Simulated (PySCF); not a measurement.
# H₅SeO+, a complex of two parts: interaction energy, part 3 of 4

PySCF 2.14.0. Atoms count from 0, parts from 1. Earlier steps stand in the parts before.

### 7 Coupled-cluster interaction energy: CCSD(T) and MP2, 2.35 Å

Job settings and geometry (Å):

```
{"job": {"kind": "intercc", "basis": "aug-cc-pVDZ", "basis_mid": "aug-cc-pVTZ", "basis_large": "aug-cc-pVQZ"}, "charge": 1, "multiplicity": 1, "parts": [{"atoms": "0-3", "charge": 1, "multiplicity": 1}, {"atoms": "4-6", "charge": 0, "multiplicity": 1}]}
O      0.053879     0.017442     0.245610
H     -0.372933    -0.846363     0.121822
H     -0.403796     0.682921    -0.294167
H      1.187389    -0.005783     0.077632
Se     3.519924    -0.023023    -0.169003
H      3.704596     1.213978     0.607527
H      3.732224    -0.856823     1.025601
```

Level: CCSD(T)/aug-cc-pVDZ and MP2/aug-cc-pVTZ, aug-cc-pVQZ counterpoise interaction energy, frozen core, gas phase.

What it wrote:

```text
part 1, own basis, geometry of the cluster: E = -76.3177144567 (as before)

part 2, own basis, geometry of the cluster: E = -2401.0489100977 (as before)

part 1, own basis, relaxed alone: E = -76.3397532471 (as before)

part 2, own basis, relaxed alone: E = -2401.0489940218 (as before)

cluster
final grid: 6640 points
cycle   1  E = -2477.4001921676  dE = -2.857e-02  |g| = 7.710e-02  |ddm| = 6.447e-01
cycle   2  E = -2477.4038720299  dE = -3.680e-03  |g| = 2.766e-02  |ddm| = 1.909e-01
cycle   3  E = -2477.4045854823  dE = -7.135e-04  |g| = 1.261e-02  |ddm| = 7.703e-02
cycle   4  E = -2477.4047334765  dE = -1.480e-04  |g| = 1.990e-03  |ddm| = 5.044e-02
cycle   5  E = -2477.4047359421  dE = -2.466e-06  |g| = 8.013e-04  |ddm| = 6.012e-03
cycle   6  E = -2477.4047361452  dE = -2.030e-07  |g| = 1.999e-04  |ddm| = 1.444e-03
cycle   7  E = -2477.4047361745  dE = -2.935e-08  |g| = 4.904e-05  |ddm| = 6.655e-04
cycle   8  E = -2477.4047361766  dE = -2.129e-09  |g| = 1.403e-05  |ddm| = 1.810e-04
cycle   9  E = -2477.4047361768  dE = -1.755e-10  |g| = 4.133e-06  |ddm| = 4.959e-05
converged SCF energy = -2477.4047361768

part 1 in the basis of the cluster
final grid: 6640 points
cycle   1  E = -76.3177832897  dE = -7.056e-05  |g| = 1.594e-03  |ddm| = 3.086e-01
cycle   2  E = -76.3177839903  dE = -7.006e-07  |g| = 1.822e-04  |ddm| = 3.038e-02
cycle   3  E = -76.3177840013  dE = -1.100e-08  |g| = 1.448e-05  |ddm| = 3.762e-03
cycle   4  E = -76.3177840014  dE = -8.167e-11  |g| = 6.135e-06  |ddm| = 1.022e-04
converged SCF energy = -76.3177840014

part 2 in the basis of the cluster
final grid: 6640 points
cycle   1  E = -2401.0489521279  dE = -4.417e-05  |g| = 1.385e-03  |ddm| = 2.322e-01
cycle   2  E = -2401.0489529198  dE = -7.919e-07  |g| = 2.720e-04  |ddm| = 3.542e-02
cycle   3  E = -2401.0489529509  dE = -3.107e-08  |g| = 9.574e-05  |ddm| = 6.948e-03
cycle   4  E = -2401.0489529525  dE = -1.568e-09  |g| = 1.255e-05  |ddm| = 9.851e-04
cycle   5  E = -2401.0489529526  dE = -1.100e-10  |g| = 2.230e-06  |ddm| = 2.244e-04
converged SCF energy = -2401.0489529526

Interaction energy (kcal/mol)
  counterpoise      -27.228
  uncorrected       -28.915
  dispersion part     0.000
  deformation        10.913
  binding           -16.314

Decomposition of the uncorrected value (kcal/mol)
  electrostatic     -12.100
  Pauli               8.964
  orbital           -20.782
  dispersion          0.000
  correlation        -4.997

Charge of each part in the cluster: 0.899 0.101
part 1, own basis, geometry of the cluster: E = -76.3232014151 (as before)

part 2, own basis, geometry of the cluster: E = -2401.0522327135 (as before)

part 1, own basis, relaxed alone: E = -76.3454437696 (as before)

part 2, own basis, relaxed alone: E = -2401.0523250812 (as before)

cluster
final grid: 6640 points
cycle   1  E = -2477.4088843471  dE = -2.839e-02  |g| = 8.123e-02  |ddm| = 7.025e-01
cycle   2  E = -2477.4125942815  dE = -3.710e-03  |g| = 2.918e-02  |ddm| = 2.279e-01
cycle   3  E = -2477.4132867090  dE = -6.924e-04  |g| = 1.370e-02  |ddm| = 9.279e-02
cycle   4  E = -2477.4134657978  dE = -1.791e-04  |g| = 2.088e-03  |ddm| = 5.722e-02
cycle   5  E = -2477.4134684231  dE = -2.625e-06  |g| = 8.480e-04  |ddm| = 7.023e-03
cycle   6  E = -2477.4134686397  dE = -2.166e-07  |g| = 2.168e-04  |ddm| = 1.665e-03
cycle   7  E = -2477.4134686715  dE = -3.184e-08  |g| = 5.174e-05  |ddm| = 7.820e-04
cycle   8  E = -2477.4134686739  dE = -2.344e-09  |g| = 1.399e-05  |ddm| = 2.096e-04
cycle   9  E = -2477.4134686741  dE = -1.742e-10  |g| = 4.640e-06  |ddm| = 5.450e-05
converged SCF energy = -2477.4134686741

part 1 in the basis of the cluster
final grid: 6640 points
cycle   1  E = -76.3232249022  dE = -2.521e-05  |g| = 8.927e-04  |ddm| = 3.552e-01
cycle   2  E = -76.3232251102  dE = -2.080e-07  |g| = 9.175e-05  |ddm| = 3.150e-02
cycle   3  E = -76.3232251128  dE = -2.627e-09  |g| = 6.349e-06  |ddm| = 3.452e-03
cycle   4  E = -76.3232251128  dE = -9.692e-12  |g| = 3.439e-06  |ddm| = 6.735e-05
converged SCF energy = -76.3232251128

part 2 in the basis of the cluster
final grid: 6640 points
cycle   1  E = -2401.0522391896  dE = -8.022e-06  |g| = 4.976e-04  |ddm| = 1.302e-01
cycle   2  E = -2401.0522392813  dE = -9.176e-08  |g| = 6.567e-05  |ddm| = 1.516e-02
cycle   3  E = -2401.0522392842  dE = -2.854e-09  |g| = 9.064e-06  |ddm| = 2.774e-03
cycle   4  E = -2401.0522392842  dE = -6.503e-11  |g| = 3.427e-06  |ddm| = 2.762e-04
converged SCF energy = -2401.0522392842

Interaction energy (kcal/mol)
  counterpoise      -27.355
  uncorrected       -28.793
  dispersion part     0.000
  deformation        11.163
  binding           -16.193

Decomposition of the uncorrected value (kcal/mol)
  electrostatic     -12.027
  Pauli               8.850
  orbital           -20.692
  dispersion          0.000
  correlation        -4.924

Charge of each part in the cluster: 0.900 0.100
part 1 in the basis of the cluster: E(HF) = -76.296217430  E2 = -0.217668414  E(CCSD corr) = -0.228060872  (T) = -0.004774421
part 2 in the basis of the cluster: E(HF) = -2400.975111769  E2 = -0.157690746  E(CCSD corr) = -0.178228474  (T) = -0.005125775
cluster: E(HF) = -2477.309316336  E2 = -0.380111767  E(CCSD corr) = -0.409663756  (T) = -0.010957928

Counterpoise interaction energy (kcal/mol)
  hf_small                 -23.837
  mp2_small                -26.820
  ccsd_small               -25.955
  ccsdt_small              -26.619
  hf_large                 -23.848
  mp2_large                -27.355
  hf_middle                -23.845
  mp2_middle               -27.228
  scs_mp2_large            -26.540
  mp2_limit                -27.446
  ccsdt_less_mp2             0.201
  ccsdt_limit_estimate     -27.245
  bsse_mp2_large             1.438
```

Run time: 3.7 min. Hardware: 1 thread of Arm Neoverse N1, shared host; peak memory 1.4 GiB.

Contacts at this geometry (a selection, picked against the atoms' radii; other short pairs can be missing):

```
   atoms  distance (Å)  kind (by distance and angle)  angle (°)
H3···Se4          2.35                 hydrogen bond        178
```

Differences are taken before rounding.

| method | interaction energy (kcal/mol) | from CCSD(T), limit estimate (kcal/mol) |
| --- | --- | --- |
| HF/aug-cc-pVDZ | -23.84 | +3.41 |
| MP2/aug-cc-pVDZ | -26.82 | +0.43 |
| CCSD/aug-cc-pVDZ | -25.95 | +1.29 |
| CCSD(T)/aug-cc-pVDZ | -26.62 | +0.63 |
| HF/aug-cc-pVQZ | -23.85 | +3.40 |
| MP2/aug-cc-pVQZ | -27.36 | -0.11 |
| SCS-MP2/aug-cc-pVQZ | -26.54 | +0.71 |
| MP2, extrapolated | -27.45 | -0.20 |
| CCSD(T), limit estimate | -27.25 | 0 |

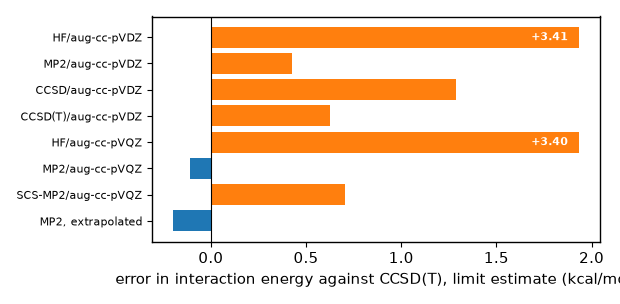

Deviations from CCSD(T), limit estimate, method by method. Bars with a number in them are cut short.

These energies keep the parts at their geometry in the cluster; deforming them to it costs 11.16 kcal/mol (MP2).

### 8 Coupled-cluster interaction energy: CCSD(T) and MP2, 1.69 Å

The job, as its differences from that of step 7:

```diff
@@ -5,4 +5,4 @@
 H      1.187389    -0.005783     0.077632
-Se     3.519924    -0.023023    -0.169003
-H      3.704596     1.213978     0.607527
-H      3.732224    -0.856823     1.025601
+Se     2.866814    -0.018196    -0.099945
+H      3.051486     1.218805     0.676585
+H      3.079114    -0.851996     1.094659
```

With the program's defaults for keys left out, this is: CCSD(T)/aug-cc-pVDZ and MP2/aug-cc-pVTZ, aug-cc-pVQZ counterpoise interaction energy, frozen core, gas phase.

What it wrote:

```text
part 1, own basis, geometry of the cluster: E = -76.3177144567 (as before)

part 2, own basis, geometry of the cluster: E = -2401.0489100977 (as before)

part 1, own basis, relaxed alone: E = -76.3397532471 (as before)

part 2, own basis, relaxed alone: E = -2401.0489940218 (as before)

cluster
final grid: 6640 points
cycle   1  E = -2477.3940964556  dE = -8.576e-02  |g| = 1.483e-01  |ddm| = 1.316e+00
cycle   2  E = -2477.4036558673  dE = -9.559e-03  |g| = 4.951e-02  |ddm| = 3.754e-01
cycle   3  E = -2477.4053064486  dE = -1.651e-03  |g| = 2.343e-02  |ddm| = 1.268e-01
cycle   4  E = -2477.4056793755  dE = -3.729e-04  |g| = 4.730e-03  |ddm| = 7.990e-02
cycle   5  E = -2477.4056911245  dE = -1.175e-05  |g| = 2.068e-03  |ddm| = 1.234e-02
cycle   6  E = -2477.4056927865  dE = -1.662e-06  |g| = 4.245e-04  |ddm| = 4.521e-03
cycle   7  E = -2477.4056929229  dE = -1.364e-07  |g| = 1.475e-04  |ddm| = 1.456e-03
cycle   8  E = -2477.4056929356  dE = -1.271e-08  |g| = 3.781e-05  |ddm| = 4.835e-04
cycle   9  E = -2477.4056929365  dE = -9.095e-10  |g| = 7.671e-06  |ddm| = 1.152e-04
converged SCF energy = -2477.4056929365

part 1 in the basis of the cluster
final grid: 6640 points
cycle   1  E = -76.3178242111  dE = -1.121e-04  |g| = 2.094e-03  |ddm| = 4.929e-01
cycle   2  E = -76.3178253539  dE = -1.143e-06  |g| = 2.394e-04  |ddm| = 4.669e-02
cycle   3  E = -76.3178253721  dE = -1.828e-08  |g| = 1.985e-05  |ddm| = 5.724e-03
cycle   4  E = -76.3178253723  dE = -1.442e-10  |g| = 9.121e-06  |ddm| = 1.548e-04
converged SCF energy = -76.3178253723

part 2 in the basis of the cluster
final grid: 6640 points
cycle   1  E = -2401.0489854019  dE = -7.776e-05  |g| = 1.892e-03  |ddm| = 3.060e-01
cycle   2  E = -2401.0489864519  dE = -1.050e-06  |g| = 3.860e-04  |ddm| = 4.484e-02
cycle   3  E = -2401.0489864904  dE = -3.856e-08  |g| = 1.414e-04  |ddm| = 8.843e-03
cycle   4  E = -2401.0489864936  dE = -3.116e-09  |g| = 1.624e-05  |ddm| = 1.708e-03
cycle   5  E = -2401.0489864937  dE = -1.760e-10  |g| = 3.435e-06  |ddm| = 4.568e-04
converged SCF energy = -2401.0489864937

Interaction energy (kcal/mol)
  counterpoise      -31.059
  uncorrected       -34.524
  dispersion part     0.000
  deformation        10.913
  binding           -20.146

Decomposition of the uncorrected value (kcal/mol)
  electrostatic     -20.689
  Pauli              57.264
  orbital           -61.093
  dispersion          0.000
  correlation       -10.005

Charge of each part in the cluster: 0.819 0.181
part 1, own basis, geometry of the cluster: E = -76.3232014151 (as before)

part 2, own basis, geometry of the cluster: E = -2401.0522327135 (as before)

part 1, own basis, relaxed alone: E = -76.3454437696 (as before)

part 2, own basis, relaxed alone: E = -2401.0523250812 (as before)

cluster
final grid: 6640 points
cycle   1  E = -2477.4026984285  dE = -8.544e-02  |g| = 1.576e-01  |ddm| = 1.505e+00
cycle   2  E = -2477.4123860492  dE = -9.688e-03  |g| = 5.244e-02  |ddm| = 4.192e-01
cycle   3  E = -2477.4140240646  dE = -1.638e-03  |g| = 2.500e-02  |ddm| = 1.475e-01
cycle   4  E = -2477.4144519931  dE = -4.279e-04  |g| = 5.059e-03  |ddm| = 8.290e-02
cycle   5  E = -2477.4144645142  dE = -1.252e-05  |g| = 2.135e-03  |ddm| = 1.428e-02
cycle   6  E = -2477.4144663412  dE = -1.827e-06  |g| = 4.450e-04  |ddm| = 4.995e-03
cycle   7  E = -2477.4144664847  dE = -1.436e-07  |g| = 1.624e-04  |ddm| = 1.582e-03
cycle   8  E = -2477.4144664982  dE = -1.344e-08  |g| = 4.465e-05  |ddm| = 5.857e-04
cycle   9  E = -2477.4144664992  dE = -1.026e-09  |g| = 9.248e-06  |ddm| = 1.384e-04
cycle  10  E = -2477.4144664993  dE = -7.458e-11  |g| = 2.695e-06  |ddm| = 3.559e-05
converged SCF energy = -2477.4144664993

part 1 in the basis of the cluster
final grid: 6640 points
cycle   1  E = -76.3232338947  dE = -3.511e-05  |g| = 1.083e-03  |ddm| = 5.551e-01
cycle   2  E = -76.3232341898  dE = -2.951e-07  |g| = 1.119e-04  |ddm| = 5.136e-02
cycle   3  E = -76.3232341937  dE = -3.877e-09  |g| = 7.621e-06  |ddm| = 5.849e-03
cycle   4  E = -76.3232341937  dE = -1.477e-11  |g| = 4.019e-06  |ddm| = 1.383e-04
converged SCF energy = -76.3232341937

part 2 in the basis of the cluster
final grid: 6640 points
cycle   1  E = -2401.0522465579  dE = -1.533e-05  |g| = 7.081e-04  |ddm| = 3.133e-01
cycle   2  E = -2401.0522466970  dE = -1.391e-07  |g| = 8.400e-05  |ddm| = 2.987e-02
cycle   3  E = -2401.0522467008  dE = -3.803e-09  |g| = 1.262e-05  |ddm| = 4.164e-03
cycle   4  E = -2401.0522467009  dE = -9.959e-11  |g| = 4.831e-06  |ddm| = 3.689e-04
converged SCF energy = -2401.0522467009

Interaction energy (kcal/mol)
  counterpoise      -31.804
  uncorrected       -35.687
  dispersion part     0.000
  deformation        11.163
  binding           -20.641

Decomposition of the uncorrected value (kcal/mol)
  electrostatic     -20.359
  Pauli              56.863
  orbital           -61.000
  dispersion          0.000
  correlation       -11.191

Charge of each part in the cluster: 0.819 0.181
part 1 in the basis of the cluster: E(HF) = -76.296334264  E2 = -0.217804113  E(CCSD corr) = -0.228197520  (T) = -0.004793782
part 2 in the basis of the cluster: E(HF) = -2400.975436803  E2 = -0.160118987  E(CCSD corr) = -0.180693910  (T) = -0.005310777
cluster: E(HF) = -2477.310572931  E2 = -0.385946975  E(CCSD corr) = -0.413993871  (T) = -0.011342647

Counterpoise interaction energy (kcal/mol)
  hf_small                 -24.349
  mp2_small                -29.384
  ccsd_small               -27.550
  ccsdt_small              -28.327
  hf_large                 -24.464
  mp2_large                -31.804
  hf_middle                -24.398
  mp2_middle               -31.059
  scs_mp2_large            -30.041
  mp2_limit                -32.300
  ccsdt_less_mp2             1.056
  ccsdt_limit_estimate     -31.243
  bsse_mp2_large             3.883
```

Wall time 3.6 min (1 thread of Arm Neoverse N1, shared host); peak memory 1.4 GiB.

Contacts at this geometry (a selection, picked against the atoms' radii; other short pairs can be missing):

```csv
atoms,distance (Å),kind (by distance and angle),angle (°)
H3···Se4,1.69,bonding distance,–
```

Differences are taken before rounding.

```csv
method,interaction energy (kcal/mol),"from CCSD(T), limit estimate (kcal/mol)"
HF/aug-cc-pVDZ,-24.35,+6.89
MP2/aug-cc-pVDZ,-29.38,+1.86
CCSD/aug-cc-pVDZ,-27.55,+3.69
CCSD(T)/aug-cc-pVDZ,-28.33,+2.92
HF/aug-cc-pVQZ,-24.46,+6.78
MP2/aug-cc-pVQZ,-31.80,-0.56
SCS-MP2/aug-cc-pVQZ,-30.04,+1.20
"MP2, extrapolated",-32.30,-1.06
"CCSD(T), limit estimate",-31.24,0
```

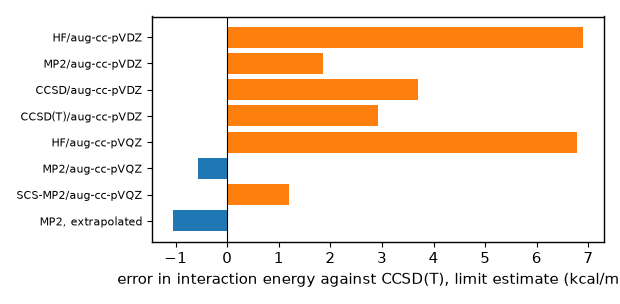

Deviations from CCSD(T), limit estimate, method by method.

These energies keep the parts at their geometry in the cluster; deforming them to it costs 11.16 kcal/mol (MP2).

At this geometry H3 is shared between O0 (1.15 Å) and Se4 (1.69 Å): a shared proton, so the energy depends on which part it is counted to.

### 9 Coupled-cluster interaction energy: CCSD(T) and MP2, 2.81 Å

The job, as its differences from that of step 8:

```diff
@@ -5,4 +5,4 @@
 H      1.187389    -0.005783     0.077632
-Se     2.866814    -0.018196    -0.099945
-H      3.051486     1.218805     0.676585
-H      3.079114    -0.851996     1.094659
+Se     3.986431    -0.026471    -0.218330
+H      4.171103     1.210530     0.558200
+H      4.198731    -0.860271     0.976274
```

Level: CCSD(T)/aug-cc-pVDZ and MP2/aug-cc-pVTZ, aug-cc-pVQZ counterpoise interaction energy, frozen core, gas phase.

What it wrote:

```text
part 1, own basis, geometry of the cluster: E = -76.3177144567 (as before)

part 2, own basis, geometry of the cluster: E = -2401.0489100977 (as before)

part 1, own basis, relaxed alone: E = -76.3397532471 (as before)

part 2, own basis, relaxed alone: E = -2401.0489940218 (as before)

cluster
final grid: 6640 points
cycle   1  E = -2477.3896223520  dE = -1.417e-02  |g| = 5.150e-02  |ddm| = 4.669e-01
cycle   2  E = -2477.3915887764  dE = -1.966e-03  |g| = 1.889e-02  |ddm| = 1.407e-01
cycle   3  E = -2477.3919896446  dE = -4.009e-04  |g| = 8.504e-03  |ddm| = 5.713e-02
cycle   4  E = -2477.3920750671  dE = -8.542e-05  |g| = 1.243e-03  |ddm| = 3.842e-02
cycle   5  E = -2477.3920761218  dE = -1.055e-06  |g| = 2.642e-04  |ddm| = 4.970e-03
cycle   6  E = -2477.3920761634  dE = -4.165e-08  |g| = 1.005e-04  |ddm| = 7.577e-04
cycle   7  E = -2477.3920761682  dE = -4.749e-09  |g| = 3.085e-05  |ddm| = 2.427e-04
cycle   8  E = -2477.3920761689  dE = -7.281e-10  |g| = 9.501e-06  |ddm| = 9.791e-05
converged SCF energy = -2477.3920761689

part 1 in the basis of the cluster
final grid: 6640 points
cycle   1  E = -76.3177581722  dE = -4.411e-05  |g| = 1.206e-03  |ddm| = 2.277e-01
cycle   2  E = -76.3177586054  dE = -4.332e-07  |g| = 1.386e-04  |ddm| = 2.255e-02
cycle   3  E = -76.3177586121  dE = -6.740e-09  |g| = 9.728e-06  |ddm| = 2.812e-03
cycle   4  E = -76.3177586122  dE = -4.538e-11  |g| = 2.064e-06  |ddm| = 7.668e-05
converged SCF energy = -76.3177586122

part 2 in the basis of the cluster
final grid: 6640 points
cycle   1  E = -2401.0489446980  dE = -3.649e-05  |g| = 1.244e-03  |ddm| = 1.757e-01
cycle   2  E = -2401.0489453860  dE = -6.880e-07  |g| = 2.238e-04  |ddm| = 2.531e-02
cycle   3  E = -2401.0489454125  dE = -2.657e-08  |g| = 6.496e-05  |ddm| = 4.917e-03
cycle   4  E = -2401.0489454133  dE = -7.899e-10  |g| = 1.172e-05  |ddm| = 4.217e-04
converged SCF energy = -2401.0489454133

Interaction energy (kcal/mol)
  counterpoise      -17.709
  uncorrected       -18.682
  dispersion part     0.000
  deformation        10.913
  binding            -6.796

Decomposition of the uncorrected value (kcal/mol)
  electrostatic      -7.805
  Pauli               2.262
  orbital           -10.430
  dispersion          0.000
  correlation        -2.710

Charge of each part in the cluster: 0.942 0.058
part 1, own basis, geometry of the cluster: E = -76.3232014151 (as before)

part 2, own basis, geometry of the cluster: E = -2401.0522327135 (as before)

part 1, own basis, relaxed alone: E = -76.3454437696 (as before)

part 2, own basis, relaxed alone: E = -2401.0523250812 (as before)

cluster
final grid: 6640 points
cycle   1  E = -2477.3983236512  dE = -1.416e-02  |g| = 5.450e-02  |ddm| = 4.562e-01
cycle   2  E = -2477.4003227003  dE = -1.999e-03  |g| = 2.004e-02  |ddm| = 1.641e-01
cycle   3  E = -2477.4007125216  dE = -3.898e-04  |g| = 9.305e-03  |ddm| = 7.049e-02
cycle   4  E = -2477.4008173766  dE = -1.049e-04  |g| = 1.338e-03  |ddm| = 4.629e-02
cycle   5  E = -2477.4008185461  dE = -1.170e-06  |g| = 2.813e-04  |ddm| = 5.877e-03
cycle   6  E = -2477.4008185910  dE = -4.486e-08  |g| = 1.050e-04  |ddm| = 9.688e-04
cycle   7  E = -2477.4008185958  dE = -4.766e-09  |g| = 3.150e-05  |ddm| = 3.141e-04
cycle   8  E = -2477.4008185965  dE = -7.776e-10  |g| = 9.992e-06  |ddm| = 1.125e-04
converged SCF energy = -2477.4008185965

part 1 in the basis of the cluster
final grid: 6640 points
cycle   1  E = -76.3232181463  dE = -1.707e-05  |g| = 7.127e-04  |ddm| = 2.266e-01
cycle   2  E = -76.3232182855  dE = -1.392e-07  |g| = 7.270e-05  |ddm| = 1.835e-02
cycle   3  E = -76.3232182872  dE = -1.712e-09  |g| = 4.461e-06  |ddm| = 1.875e-03
cycle   4  E = -76.3232182872  dE = -5.627e-12  |g| = 2.274e-06  |ddm| = 3.342e-05
converged SCF energy = -76.3232182872

part 2 in the basis of the cluster
final grid: 6640 points
cycle   1  E = -2401.0522361236  dE = -4.816e-06  |g| = 3.812e-04  |ddm| = 1.006e-01
cycle   2  E = -2401.0522361947  dE = -7.110e-08  |g| = 5.756e-05  |ddm| = 1.274e-02
cycle   3  E = -2401.0522361973  dE = -2.531e-09  |g| = 7.926e-06  |ddm| = 2.505e-03
cycle   4  E = -2401.0522361973  dE = -3.456e-11  |g| = 3.324e-06  |ddm| = 1.986e-04
converged SCF energy = -2401.0522361973

Interaction energy (kcal/mol)
  counterpoise      -17.703
  uncorrected       -18.411
  dispersion part     0.000
  deformation        11.163
  binding            -6.540

Decomposition of the uncorrected value (kcal/mol)
  electrostatic      -7.738
  Pauli               2.257
  orbital           -10.449
  dispersion          0.000
  correlation        -2.481

Charge of each part in the cluster: 0.942 0.058
part 1 in the basis of the cluster: E(HF) = -76.296178763  E2 = -0.217593441  E(CCSD corr) = -0.227986979  (T) = -0.004763315
part 2 in the basis of the cluster: E(HF) = -2400.974937239  E2 = -0.156988227  E(CCSD corr) = -0.177504426  (T) = -0.005066729
cluster: E(HF) = -2477.296678455  E2 = -0.377330925  E(CCSD corr) = -0.407531535  (T) = -0.010536554

Counterpoise interaction energy (kcal/mol)
  hf_small                 -16.041
  mp2_small                -17.766
  ccsd_small               -17.321
  ccsdt_small              -17.764
  hf_large                 -15.916
  mp2_large                -17.703
  hf_middle                -15.921
  mp2_middle               -17.709
  scs_mp2_large            -17.263
  mp2_limit                -17.702
  ccsdt_less_mp2             0.002
  ccsdt_limit_estimate     -17.701
  bsse_mp2_large             0.708
```

Wall time 3.7 min (1 thread of Arm Neoverse N1, shared host); peak memory 1.4 GiB.

Contacts at this geometry (a selection, picked against the atoms' radii; other short pairs can be missing):

```csv
atoms,distance (Å),kind (by distance and angle),angle (°)
H3···Se4,2.81,hydrogen bond,178
```

| method | interaction energy (kcal/mol) | from CCSD(T), limit estimate (kcal/mol) |
| --- | --- | --- |
| HF/aug-cc-pVDZ | -16.04 | +1.66 |
| MP2/aug-cc-pVDZ | -17.77 | -0.07 |
| CCSD/aug-cc-pVDZ | -17.32 | +0.38 |
| CCSD(T)/aug-cc-pVDZ | -17.76 | -0.06 |
| HF/aug-cc-pVQZ | -15.92 | +1.78 |
| MP2/aug-cc-pVQZ | -17.70 | 0.00 |
| SCS-MP2/aug-cc-pVQZ | -17.26 | +0.44 |
| MP2, extrapolated | -17.70 | 0.00 |
| CCSD(T), limit estimate | -17.70 | 0 |

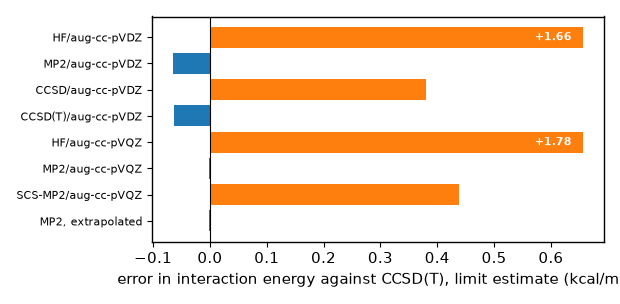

How far each level lands from CCSD(T), limit estimate. Bars with a number in them are cut short.

These energies keep the parts at their geometry in the cluster; deforming them to it costs 11.16 kcal/mol (MP2).

(Part 3 of 4 ends here.)
